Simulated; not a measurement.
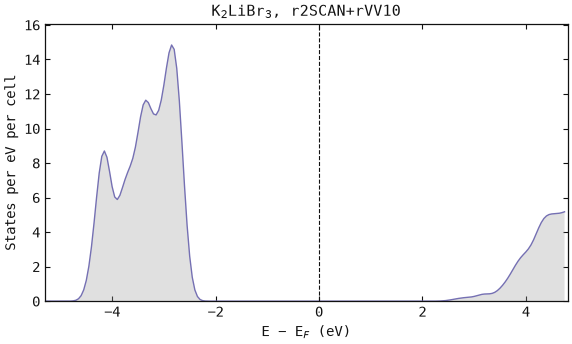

Density of states. Energies are counted from the Fermi level. The curve is built from the levels of the k mesh with Gaussians 0.3 eV wide, which also blur the band edges.

Calculation on K₂LiBr₃, space group P-3m1 (No. 164), 6 atoms in the cell, Sn2GeTe3-164 type type; a = 4.32 Å, b = 4.32 Å, c = 11.02 Å, α = 90.00°, β = 90.00°, γ = 120.00°.

Level of theory: DFT, r2SCAN+rVV10, plane waves, PAW, no spin polarisation, 12×12×4 k mesh, 500 eV cutoff.

Question: Is there a gap at the Fermi level, and how wide?

Answer: There is a gap; over the k points computed it is 5.03 eV (direct among those points).

Question: How wide is the upper valence band?

Answer: The upper group of valence states starts about 1.9 eV under the valence-band top (which lies at −2.6 eV on this axis), with a gap beneath it; it holds about 18 electrons a cell.

Run time: the r2SCAN+rVV10 single point behind this (6 atoms in its input) took 21 s (wall time) on 2 threads of AMD EPYC 7R13 (Zen 3), with a peak memory of 1.2 GiB. The host was shared, so the time is rough. The program was a development build.
